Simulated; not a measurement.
# Zn2CdSe3: what a guessed cell relaxes into, part 3 of 4

Aim: relax a trial structure of Zn2CdSe3 and see where it ends.

DFT PBE, scalar-relativistic, plane waves, PAW.

## Step 4: Full relaxation

The end of the coarse run is made exact in the group found at a tolerance of 0.06 Å and reduced to its primitive cell.

input.yaml

```yaml
crystal:
  lattice:
    - [2.8205361459, -5.8952637649, 0.0]
    - [2.8205361459, 5.8952637649, 0.0]
    - [0.0, 0.0, 4.2171653725]
  atoms:
    - { symbol: Zn, position: [0.6404376804, 0.3595623196, 0.5] }
    - { symbol: Zn, position: [0.3595623196, 0.6404376804, 0.5] }
    - { symbol: Cd, position: [0.0, 0.0, 0.0] }
    - { symbol: Se, position: [0.5, 0.5, 0.0] }
    - { symbol: Se, position: [0.8470051381, 0.1529948619, 0.5] }
    - { symbol: Se, position: [0.1529948619, 0.8470051381, 0.5] }
basis:
  ecutwfc: 420
kpoints:
  mp_grid: { grid: [8, 8, 10] }
hamiltonian:
  xc: pbe
scf:
  occupations: { method: gaussian, width: 0.1 }
output:
  forces: true
  stress: true
  eigenvalues: true
relax:
  adjacent_minimum: "off"
  f_tol: 0.01
  max_steps: 80
  cell: { stress_tol: 0.05 }
```

The run is started by

```bash
$ dft run input.yaml --threads 1 --pin off --max-ram 2560MiB --backend cpu --events-out ev --progress --plain --runs-dir out
```

Log:

```text
Warning: RAYON_NUM_THREADS=1 ignored (pool sized by the plan → 1); use --threads N
[... 10 set-up lines as earlier in the session ...]
Crystal: 6 atoms, lattice volume = 140.244 Å³
Basis set: ecut = 420 eV, 2721 PW (Γ), exchange–correlation on 90×90×60 points (8 copies of the dense FFT grid, shifted against one another)
Bands: 56, of which v1, the nominal top of the filled ones, is band 46 counted from 1 (45 counted from 0)
[... 1 set-up line as earlier in the session ...]
Space group: Cmmm (ITA 65), of the structure as read, at distance tolerance 5.2e-5 Å
k-points: 126 of 640
[... 10 set-up lines as earlier in the session ...]
SCF iter   1: F=—  HF=-31302.214964 eV  |F-HF|=—  |Δ(HF+E_count)|=         —  Δρ=1.15e-3  dr2=2.78e-3  ethr=1.77e-3  ⟨swp⟩=5.9  Hψ=24968  notcnv=0  defer=117
preconditioner: auto → Kerker (q_TF=auto, 2.543 Å⁻¹)  [metal: Δε(μ)=0.018 eV  Ē_g=11.227 eV  σ=0.100 eV  W_gap=0.10  n_scr=40 (ndim 8)  ℏωp=23.0 eV  f_vac=0.106  D(μ)=0.72/eV (n_scr^D=0)]
SCF iter   2: F=—  HF=-31302.216091 eV  |F-HF|=—  |Δ(HF+E_count)|=   1.13e-3  Δρ=6.51e-4  dr2=1.41e-3  ethr=3.03e-6  ⟨swp⟩=2.1  Hψ=12969  notcnv=0  defer=139
SCF iter   3: F=—  HF=-31302.216309 eV  |F-HF|=—  |Δ(HF+E_count)|=   2.18e-4  Δρ=5.18e-4  dr2=5.24e-4  ethr=1.54e-6  ⟨swp⟩=2.0  Hψ=9033  notcnv=0  defer=139
SCF iter   4: F=—  HF=-31302.216180 eV  |F-HF|=—  |Δ(HF+E_count)|=   1.29e-4  Δρ=1.98e-4  dr2=1.39e-4  ethr=5.70e-7  ⟨swp⟩=2.0  Hψ=9013  notcnv=0  defer=139
SCF iter   5: F=—  HF=-31302.216185 eV  |F-HF|=—  |Δ(HF+E_count)|=   4.95e-6  Δρ=1.07e-4  dr2=4.81e-5  ethr=1.51e-7  ⟨swp⟩=2.5  Hψ=10126  notcnv=0  defer=139
SCF iter   6: F=—  HF=-31302.216206 eV  |F-HF|=—  |Δ(HF+E_count)|=   2.10e-5  Δρ=5.50e-5  dr2=7.51e-6  ethr=5.23e-8  ⟨swp⟩=2.0  Hψ=11913  notcnv=0  defer=139
SCF iter   7: F=—  HF=-31302.216211 eV  |F-HF|=—  |Δ(HF+E_count)|=   5.00e-6  Δρ=3.48e-5  dr2=2.62e-6  ethr=8.16e-9  ⟨swp⟩=2.0  Hψ=11913  notcnv=0  defer=139
SCF iter   8: F=—  HF=-31302.216214 eV  |F-HF|=—  |Δ(HF+E_count)|=   2.74e-6  Δρ=9.99e-6  dr2=2.96e-7  ethr=2.85e-9  ⟨swp⟩=2.0  Hψ=10005  notcnv=0  defer=139
SCF iter   9: F=-31302.216214 eV  HF=-31302.216214 eV  |F-HF|=5.12e-9  |Δ(HF+E_count)|=   3.56e-7  Δρ=5.09e-6  dr2=6.08e-8  ethr=1.09e-10  ⟨swp⟩=9.0  Hψ=32591  notcnv=0
SCF 1 converged in 9 iterations: F = -31302.216214 eV  dr2 = 6.08e-8
relax step   1: F+E_penalty+E_count = -31302.21621408 eV  Δ(F+E_penalty+E_count) = +0.000e0 eV  max|allowed force component| = 4.411e-2 eV/Å  Δτ_max = 0.0000 Å  P = -0.100 GPa  Ω = 140.244 Å³  (9 SCF iters, dr2 threshold 1.00e-7 eV, accepted)
Crystal: 6 atoms, lattice volume = 139.875 Å³
Basis set: ecut = 420 eV, 2699 PW (Γ), exchange–correlation on 90×90×60 points (8 copies of the dense FFT grid, shifted against one another)
[... 2 set-up lines as earlier in the session ...]
iter 1 solved again at ethr=2.99e-6 eV; its pass at ethr=3.10e-3 eV (dr2=2.75e-3 eV) is discarded
SCF iter   1: F=—  HF=-31302.219975 eV  |F-HF|=—  |Δ(HF+E_count)|=         —  Δρ=2.11e-3  dr2=2.75e-3  ethr=2.99e-6  ⟨swp⟩=2.2  Hψ=36307  notcnv=0
preconditioner: auto → Kerker (q_TF=auto, 2.544 Å⁻¹)  [metal: Δε(μ)=0.032 eV  Ē_g=11.235 eV  σ=0.100 eV  W_gap=0.18  n_scr=40 (ndim 8)  ℏωp=23.1 eV  f_vac=0.103  D(μ)=0.58/eV (n_scr^D=0)]
SCF iter   2: F=—  HF=-31302.219113 eV  |F-HF|=—  |Δ(HF+E_count)|=   8.62e-4  Δρ=1.09e-3  dr2=7.67e-4  ethr=2.99e-6  ⟨swp⟩=2.0  Hψ=8305  notcnv=0
SCF iter   3: F=—  HF=-31302.218906 eV  |F-HF|=—  |Δ(HF+E_count)|=   2.08e-4  Δρ=2.17e-4  dr2=5.20e-5  ethr=8.34e-7  ⟨swp⟩=2.0  Hψ=9839  notcnv=0
SCF iter   4: F=—  HF=-31302.218901 eV  |F-HF|=—  |Δ(HF+E_count)|=   4.26e-6  Δρ=1.13e-4  dr2=2.38e-5  ethr=5.66e-8  ⟨swp⟩=2.0  Hψ=9390  notcnv=0
SCF iter   5: F=—  HF=-31302.218901 eV  |F-HF|=—  |Δ(HF+E_count)|=   5.61e-7  Δρ=4.58e-5  dr2=6.00e-6  ethr=2.59e-8  ⟨swp⟩=2.0  Hψ=8641  notcnv=0
SCF iter   6: F=—  HF=-31302.218902 eV  |F-HF|=—  |Δ(HF+E_count)|=   9.33e-7  Δρ=1.56e-5  dr2=9.08e-7  ethr=6.52e-9  ⟨swp⟩=2.0  Hψ=12306  notcnv=0
SCF iter   7: F=-31302.218902 eV  HF=-31302.218902 eV  |F-HF|=1.03e-7  |Δ(HF+E_count)|=   1.33e-7  Δρ=7.64e-6  dr2=2.18e-7  ethr=6.52e-10  ⟨swp⟩=5.6  Hψ=29158  notcnv=0
SCF 2 converged in 7 iterations: F = -31302.218902 eV  dr2 = 2.18e-7
relax step   2: F+E_penalty+E_count = -31302.21890189 eV  Δ(F+E_penalty+E_count) = -2.688e-3 eV  max|allowed force component| = 8.290e-2 eV/Å  Δτ_max = 0.0213 Å  P = +0.052 GPa  Ω = 139.875 Å³  energy of the carried Pulay correction = +1.071e-4 eV  (7 SCF iters, dr2 threshold 6.00e-7 eV, accepted)
Crystal: 6 atoms, lattice volume = 139.752 Å³
Basis set: ecut = 420 eV, 2695 PW (Γ), exchange–correlation on 90×90×60 points (8 copies of the dense FFT grid, shifted against one another)
iter 1 solved again at ethr=1.45e-6 eV; its pass at ethr=3.10e-3 eV (dr2=1.33e-3 eV) is discarded
SCF iter   1: F=—  HF=-31302.220967 eV  |F-HF|=—  |Δ(HF+E_count)|=         —  Δρ=1.21e-3  dr2=1.36e-3  ethr=1.45e-6  ⟨swp⟩=2.2  Hψ=30189  notcnv=0
preconditioner: auto → Kerker (q_TF=auto, 2.545 Å⁻¹)  [metal: Δε(μ)=0.034 eV  Ē_g=11.234 eV  σ=0.100 eV  W_gap=0.19  n_scr=40 (ndim 8)  ℏωp=23.1 eV  f_vac=0.102  D(μ)=0.54/eV (n_scr^D=0)]
SCF iter   2: F=—  HF=-31302.220611 eV  |F-HF|=—  |Δ(HF+E_count)|=   3.56e-4  Δρ=6.17e-4  dr2=3.72e-4  ethr=1.45e-6  ⟨swp⟩=2.3  Hψ=8995  notcnv=0
SCF iter   3: F=—  HF=-31302.220524 eV  |F-HF|=—  |Δ(HF+E_count)|=   8.68e-5  Δρ=1.09e-4  dr2=1.66e-5  ethr=4.05e-7  ⟨swp⟩=2.0  Hψ=11723  notcnv=0
SCF iter   4: F=—  HF=-31302.220525 eV  |F-HF|=—  |Δ(HF+E_count)|=   1.03e-6  Δρ=7.69e-5  dr2=6.99e-6  ethr=1.80e-8  ⟨swp⟩=2.0  Hψ=12410  notcnv=0
SCF iter   5: F=—  HF=-31302.220523 eV  |F-HF|=—  |Δ(HF+E_count)|=   1.88e-6  Δρ=2.13e-5  dr2=1.40e-6  ethr=7.60e-9  ⟨swp⟩=2.0  Hψ=9374  notcnv=0
SCF iter   6: F=-31302.220523 eV  HF=-31302.220523 eV  |F-HF|=1.93e-7  |Δ(HF+E_count)|=   1.44e-7  Δρ=1.02e-5  dr2=3.95e-7  ethr=4.67e-10  ⟨swp⟩=6.3  Hψ=30974  notcnv=0
SCF 3 converged in 6 iterations: F = -31302.220523 eV  dr2 = 3.95e-7
relax step   3: F+E_penalty+E_count = -31302.22052301 eV  Δ(F+E_penalty+E_count) = -1.621e-3 eV  max|allowed force component| = 2.428e-2 eV/Å  Δτ_max = 0.0146 Å  P = +0.055 GPa  Ω = 139.752 Å³  energy of the carried Pulay correction = +1.426e-4 eV  (6 SCF iters, dr2 threshold 4.29e-7 eV, accepted)
Crystal: 6 atoms, lattice volume = 139.970 Å³
Basis set: ecut = 420 eV, 2707 PW (Γ), exchange–correlation on 90×90×60 points (8 copies of the dense FFT grid, shifted against one another)
iter 1 solved again at ethr=3.65e-8 eV; its pass at ethr=3.10e-3 eV (dr2=3.36e-5 eV) is discarded
SCF iter   1: F=—  HF=-31302.220703 eV  |F-HF|=—  |Δ(HF+E_count)|=         —  Δρ=1.86e-4  dr2=3.06e-5  ethr=3.65e-8  ⟨swp⟩=3.0  Hψ=34482  notcnv=0
preconditioner: auto → Kerker (q_TF=auto, 2.544 Å⁻¹)  [metal: Δε(μ)=0.035 eV  Ē_g=11.228 eV  σ=0.100 eV  W_gap=0.19  n_scr=40 (ndim 8)  ℏωp=23.1 eV  f_vac=0.103  D(μ)=0.53/eV (n_scr^D=0)]
SCF iter   2: F=—  HF=-31302.220715 eV  |F-HF|=—  |Δ(HF+E_count)|=   1.20e-5  Δρ=1.01e-4  dr2=1.02e-5  ethr=3.33e-8  ⟨swp⟩=1.3  Hψ=7348  notcnv=0
SCF iter   3: F=—  HF=-31302.220713 eV  |F-HF|=—  |Δ(HF+E_count)|=   1.55e-6  Δρ=2.29e-5  dr2=8.76e-7  ethr=1.11e-8  ⟨swp⟩=2.0  Hψ=11724  notcnv=0
SCF iter   4: F=—  HF=-31302.220713 eV  |F-HF|=—  |Δ(HF+E_count)|=   7.03e-8  Δρ=1.71e-5  dr2=4.72e-7  ethr=9.52e-10  ⟨swp⟩=2.0  Hψ=11416  notcnv=0
SCF iter   5: F=—  HF=-31302.220713 eV  |F-HF|=—  |Δ(HF+E_count)|=   5.05e-8  Δρ=5.61e-6  dr2=1.05e-7  ethr=5.13e-10  ⟨swp⟩=2.0  Hψ=9186  notcnv=0
SCF iter   6: F=-31302.220713 eV  HF=-31302.220713 eV  |F-HF|=5.98e-9  |Δ(HF+E_count)|=   1.55e-8  Δρ=2.81e-6  dr2=2.84e-8  ethr=5.55e-11  ⟨swp⟩=4.3  Hψ=25104  notcnv=0
SCF 4 converged in 6 iterations: F = -31302.220713 eV  dr2 = 2.84e-8
relax step   4: F+E_penalty+E_count = -31302.22071327 eV  Δ(F+E_penalty+E_count) = -1.903e-4 eV  max|allowed force component| = 6.217e-3 eV/Å  Δτ_max = 0.0026 Å  P = -0.013 GPa  Ω = 139.970 Å³  energy of the carried Pulay correction = +7.951e-5 eV  (6 SCF iters, dr2 threshold 5.11e-8 eV, accepted)
Crystal: 6 atoms, lattice volume = 139.989 Å³
iter 1 solved again at ethr=1.14e-8 eV; its pass at ethr=3.10e-3 eV (dr2=1.05e-5 eV) is discarded
SCF iter   1: F=—  HF=-31302.220751 eV  |F-HF|=—  |Δ(HF+E_count)|=         —  Δρ=9.54e-5  dr2=7.54e-6  ethr=1.14e-8  ⟨swp⟩=3.0  Hψ=33644  notcnv=0
preconditioner: auto → Kerker (q_TF=auto, 2.544 Å⁻¹)  [metal: Δε(μ)=0.035 eV  Ē_g=11.228 eV  σ=0.100 eV  W_gap=0.19  n_scr=40 (ndim 8)  ℏωp=23.1 eV  f_vac=0.103  D(μ)=0.52/eV (n_scr^D=0)]
SCF iter   2: F=—  HF=-31302.220768 eV  |F-HF|=—  |Δ(HF+E_count)|=   1.71e-5  Δρ=5.34e-5  dr2=2.76e-6  ethr=8.20e-9  ⟨swp⟩=1.0  Hψ=7057  notcnv=0
SCF iter   3: F=—  HF=-31302.220767 eV  |F-HF|=—  |Δ(HF+E_count)|=   3.82e-7  Δρ=1.15e-5  dr2=2.07e-7  ethr=3.00e-9  ⟨swp⟩=2.0  Hψ=11723  notcnv=0
SCF iter   4: F=—  HF=-31302.220767 eV  |F-HF|=—  |Δ(HF+E_count)|=   9.41e-9  Δρ=8.32e-6  dr2=1.04e-7  ethr=2.25e-10  ⟨swp⟩=2.1  Hψ=9781  notcnv=0
SCF iter   5: F=—  HF=-31302.220767 eV  |F-HF|=—  |Δ(HF+E_count)|=   1.62e-8  Δρ=2.31e-6  dr2=1.35e-8  ethr=1.13e-10  ⟨swp⟩=2.0  Hψ=9510  notcnv=0
SCF iter   6: F=-31302.220767 eV  HF=-31302.220767 eV  |F-HF|=9.57e-10  |Δ(HF+E_count)|=   3.72e-9  Δρ=1.23e-6  dr2=3.90e-9  ethr=1.04e-11  ⟨swp⟩=4.2  Hψ=25008  notcnv=0
SCF 5 converged in 6 iterations: F = -31302.220767 eV  dr2 = 3.90e-9
relax step   5: F+E_penalty+E_count = -31302.22076744 eV  Δ(F+E_penalty+E_count) = -5.417e-5 eV  max|allowed force component| = 2.558e-3 eV/Å  Δτ_max = 0.0011 Å  P = -0.007 GPa  Ω = 139.989 Å³  energy of the carried Pulay correction = +7.390e-5 eV  (6 SCF iters, dr2 threshold 9.56e-9 eV, accepted)
[... 1 set-up line as earlier in the session ...]
iter 1 solved again at ethr=8.13e-8 eV; its pass at ethr=3.10e-3 eV (dr2=7.48e-5 eV) is discarded
SCF iter   1: F=—  HF=-31302.219311 eV  |F-HF|=—  |Δ(HF+E_count)|=         —  Δρ=1.90e-4  dr2=1.20e-6  ethr=8.13e-8  ⟨swp⟩=3.1  Hψ=44446  notcnv=0
preconditioner: auto → Kerker (q_TF=auto, 2.544 Å⁻¹)  [metal: Δε(μ)=0.035 eV  Ē_g=11.229 eV  σ=0.100 eV  W_gap=0.19  n_scr=40 (ndim 8)  ℏωp=23.1 eV  f_vac=0.103  D(μ)=0.52/eV (n_scr^D=0)]
SCF iter   2: F=—  HF=-31302.220336 eV  |F-HF|=—  |Δ(HF+E_count)|=   1.02e-3  Δρ=9.66e-5  dr2=3.06e-7  ethr=1.31e-9  ⟨swp⟩=2.2  Hψ=10926  notcnv=0
SCF iter   3: F=—  HF=-31302.220676 eV  |F-HF|=—  |Δ(HF+E_count)|=   3.41e-4  Δρ=9.08e-6  dr2=2.24e-8  ethr=3.33e-10  ⟨swp⟩=2.0  Hψ=10164  notcnv=0
SCF iter   4: F=—  HF=-31302.220678 eV  |F-HF|=—  |Δ(HF+E_count)|=   1.90e-6  Δρ=2.19e-6  dr2=4.63e-9  ethr=2.43e-11  ⟨swp⟩=2.6  Hψ=12341  notcnv=0
SCF iter   5: F=—  HF=-31302.220678 eV  |F-HF|=—  |Δ(HF+E_count)|=   9.77e-8  Δρ=7.20e-7  dr2=2.12e-9  ethr=5.03e-12  ⟨swp⟩=2.0  Hψ=9170  notcnv=0
SCF iter   6: F=—  HF=-31302.220678 eV  |F-HF|=—  |Δ(HF+E_count)|=   4.31e-9  Δρ=4.33e-7  dr2=9.29e-10  ethr=2.30e-12  ⟨swp⟩=2.0  Hψ=7991  notcnv=0
SCF iter   7: F=—  HF=-31302.220678 eV  |F-HF|=—  |Δ(HF+E_count)|=   1.65e-9  Δρ=1.72e-7  dr2=8.84e-11  ethr=1.01e-12  ⟨swp⟩=2.0  Hψ=10264  notcnv=0
SCF iter   8: F=-31302.220678 eV  HF=-31302.220678 eV  |F-HF|=3.64e-12  |Δ(HF+E_count)|=  2.00e-10  Δρ=9.47e-8  dr2=2.05e-11  ethr=1.00e-12  ⟨swp⟩=4.1  Hψ=24459  notcnv=0
SCF 6 converged in 8 iterations: F = -31302.220678 eV  dr2 = 2.05e-11
relax step   6: F+E_penalty+E_count = -31302.22067842 eV  Δ(F+E_penalty+E_count) = +8.901e-5 eV  max|allowed force component| = 2.610e-3 eV/Å  Δτ_max = 0.0000 Å  P = -0.007 GPa  Ω = 139.989 Å³  stress off target by 1.87e-2 GPa  SCF on the basis re-selected at this cell (its energy is not comparable with the rows above)  (8 SCF iters)
basis re-selected at this cell: Δ(F+E_penalty+E_count) = +8.901e-5 eV, ΔP = -0.000 GPa vs the last step (what re-selecting the basis moved, of the pressure what is left beyond the Pulay correction that the steps carried, after the strain that the cell walked since its last selection, with what the two solves' SCF thresholds leave and, on support functions, any second-order correction that the steps lacked; it is no measure of the basis error at this ecutwfc). This SCF's stress stands 1.87e-2 GPa from its target on what of the cell is left free (relax.cell.stress_tol is 5.00e-2 GPa) and its largest allowed force component is 2.61e-3 eV/Å (relax.f_tol is 1.00e-2 eV/Å): within both
SCF converged after 8 iterations
Free energy (F): -31302.220678 eV
Harris-Foulkes:  -31302.220678 eV  (|F-HF|=3.64e-12)
Internal energy: -31302.218060 eV  (E = F + TS)
E sigma→0 (E₀):  -31302.219369 eV
Entropy (-TS):   -0.002619 eV (-0.436 meV/atom)
Fermi energy:    7.974512 eV
--- Per-component energies (eV) ---
  E_band       = -1590.513219
  E_kinetic    = 1120.766419
  E_local      = -14745.165935  (includes V_loc(G=0)·N_el)
  E_nonlocal   = -521.602416
  E_hartree    = 6928.812837
  E_xc         = -761.460753
  E_vxc        = -617.105431  (∫ρ·V_xc dr)
  E_paw        = -13477.524273  (= ΣΔE_a)
  E_vpaw       = -685.029315  (= ΣTr[D̂ρ^β])
  E_aug_tail   = -0.002510  (compensation charges beyond the density's cutoff)
  E_ewald      = -9846.041428
  E_smearing   = -0.002619  (= −TS)
  E_closure    = 0.000000  (closes the sum)
  Σ components = -31302.220678   (vs F -31302.220678, Δ=0.00e0)
--- Forces (eV/Å), atoms counted from 1 ---
  atom   1  Zn     0.00000000    -0.00261014    -0.00000000
  atom   2  Zn    -0.00000000     0.00261014     0.00000000
  atom   3  Cd     0.00000000     0.00000000     0.00000000
  atom   4  Se     0.00000000     0.00000000     0.00000000
  atom   5  Se     0.00000000     0.00224792     0.00000000
  atom   6  Se    -0.00000000    -0.00224792    -0.00000000
  max |Σ_I F_I| component: 6.94e-18 eV/Å
--- Stress (GPa, compression-positive) ---
        0.004268      -0.000000       0.000000
       -0.000000      -0.018669       0.000000
        0.000000       0.000000      -0.006320
  P = ⅓ Tr σ = -0.0069 GPa (-0.069 kbar)
--- Band table (eV; the first three rows and the last of 126) ---
  k-point 0: bands = ["-93.9617", "-55.0427", "-55.0424", "-55.0185", "-39.3360", "-39.3315", "-39.2994", "-39.2603", "-39.2599", "-38.8811", "-38.8807", "-38.8662", "-38.8655", "-38.8566", "-38.8565", "-38.8128", "-38.8125", "-38.8120", "-38.8118", "-5.3543", "-4.4269", "-3.8993", "-0.1596", "-0.0825", "0.0845", "0.0971", "0.2435", "1.0803", "1.1194", "1.2036", "1.3107", "1.3218", "1.3300", "1.3801", "1.3939", "1.4460", "1.5066", "3.5435", "3.6212", "4.2817", "4.9299", "5.3481", "7.1338", "7.2378", "7.5804", "7.8257", "8.0730", "9.5433", "11.4973", "13.1494", "13.8670", "13.8748", "14.0811", "15.0031", "15.7085", "15.8007"]
  k-point 1: bands = ["-93.9617", "-55.0427", "-55.0424", "-55.0185", "-39.3360", "-39.3315", "-39.2994", "-39.2603", "-39.2599", "-38.8811", "-38.8807", "-38.8662", "-38.8655", "-38.8566", "-38.8565", "-38.8128", "-38.8125", "-38.8120", "-38.8118", "-5.3138", "-4.4231", "-3.9054", "-0.1266", "-0.0611", "0.0872", "0.0873", "0.2310", "1.0770", "1.1300", "1.2127", "1.3112", "1.3236", "1.3257", "1.3785", "1.3914", "1.4506", "1.5170", "3.6094", "3.6442", "4.3521", "4.9472", "4.9825", "6.5171", "7.0947", "7.5138", "7.7708", "8.6592", "9.8927", "11.1792", "12.9394", "13.4495", "14.2398", "14.8926", "15.2416", "15.2550", "15.3029"]
  k-point 2: bands = ["-93.9617", "-55.0427", "-55.0425", "-55.0185", "-39.3359", "-39.3315", "-39.2994", "-39.2603", "-39.2599", "-38.8811", "-38.8807", "-38.8662", "-38.8655", "-38.8567", "-38.8565", "-38.8128", "-38.8125", "-38.8120", "-38.8118", "-5.1985", "-4.4202", "-3.9213", "-0.0378", "-0.0042", "0.0619", "0.0948", "0.1960", "1.0715", "1.1599", "1.2316", "1.3125", "1.3200", "1.3273", "1.3743", "1.3857", "1.4594", "1.5452", "3.7082", "3.8083", "4.2737", "4.5543", "4.9936", "5.6640", "6.9350", "7.1130", "7.3156", "9.7376", "10.3132", "10.5888", "12.5534", "14.0823", "14.4538", "14.5967", "15.0890", "15.1566", "16.0934"]
  k-point 125: bands = ["-93.9617", "-55.0427", "-55.0427", "-55.0185", "-39.3358", "-39.3315", "-39.2994", "-39.2603", "-39.2599", "-38.8813", "-38.8804", "-38.8663", "-38.8654", "-38.8567", "-38.8565", "-38.8127", "-38.8124", "-38.8120", "-38.8119", "-4.6940", "-4.4908", "-4.0481", "-0.0019", "0.0858", "0.0982", "0.1166", "0.1565", "0.9775", "1.2267", "1.2693", "1.3027", "1.3162", "1.3517", "1.3868", "1.4312", "1.4353", "1.4692", "2.7841", "4.0355", "4.3827", "4.8873", "5.3796", "5.5697", "5.7267", "6.6670", "6.8613", "8.8248", "10.2751", "10.9935", "12.5806", "13.3253", "13.4549", "14.1018", "14.8955", "15.6894", "16.5935"]
--- Relaxed structure (5 steps of the walk, 5 accepted, 1 SCFs on fresh bases) ---
  F+E_penalty+E_count = -31302.22067842 eV   max|allowed force component| = 2.610e-3 eV/Å   (the final SCF, on the basis selected at the relaxed cell)
  cell:  # Å, volume = 139.9892 Å³
    - [2.8445689197723514, -5.904493254282051, 0.0]
    - [2.8445689197723514, 5.904493254282051, 0.0]
    - [0.0, 0.0, 4.167401976001033]
  atoms:
    - { symbol: Zn, position: [0.6413267004868087, 0.3586732995131915, 0.5] }
    - { symbol: Zn, position: [0.3586732995131915, 0.6413267004868087, 0.5] }
    - { symbol: Cd, position: [4.904285725956353e-20, -4.904285725956353e-20, 0.0] }
    - { symbol: Se, position: [0.49999999999999994, 0.49999999999999994, 0.0] }
    - { symbol: Se, position: [0.8469023804065973, 0.15309761959340262, 0.5] }
    - { symbol: Se, position: [0.15309761959340262, 0.8469023804065973, 0.5] }
```

Wall time 6.4 min (1 thread of Arm Neoverse V1, shared host); peak memory 0.9 GiB.

Relaxation path:

| step | energy from step 1 (eV/cell) | largest force component (eV/Å) | pressure (GPa) | volume (Å³) |
| --- | --- | --- | --- | --- |
| 1 | 0.0000 | 0.0441 | -0.10 | 140.24 |
| 2 | -0.0027 | 0.0829 | 0.05 | 139.87 |
| 3 | -0.0043 | 0.0243 | 0.05 | 139.75 |
| 4 | -0.0045 | 0.0062 | -0.01 | 139.97 |
| 5 | -0.0046 | 0.0026 | -0.01 | 139.99 |
| 6 | -0.0045 | 0.0026 | -0.01 | 139.99 |

Step 1 is the start. Step 6 repeats the geometry before it on a plane-wave basis chosen anew for that cell, so its energy need not be comparable with the rows above.

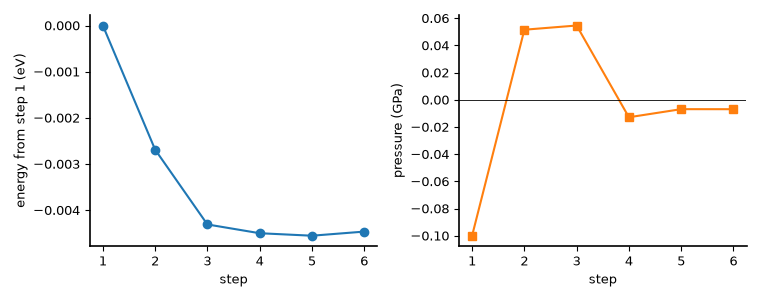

Energy and pressure along the relaxation.

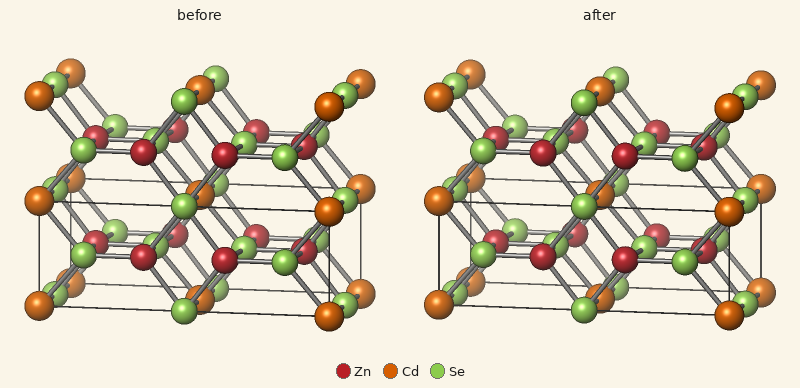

The structure before (left) and after (right) the relaxation, drawn at the same scale. The change is too small to see at this scale.

Lengths and angles in the start's conventional setting:

|  | before | after | change |
| --- | --- | --- | --- |
| a (Å) | 5.641 | 5.689 | +0.9 % |
| b (Å) | 11.791 | 11.809 | +0.2 % |
| c (Å) | 4.217 | 4.167 | -1.2 % |
| volume (Å³/atom) | 23.37 | 23.33 | -0.2 % |
| shortest distance (Å) | 2.436 | 2.428 | -0.3 % |
| space group (0.01 Å) | Cmmm | Cmmm | same |

Forces and stress were held to the start's 8 operations: a distortion of lower symmetry was not tested.

(Continued in part 4 of 4.)
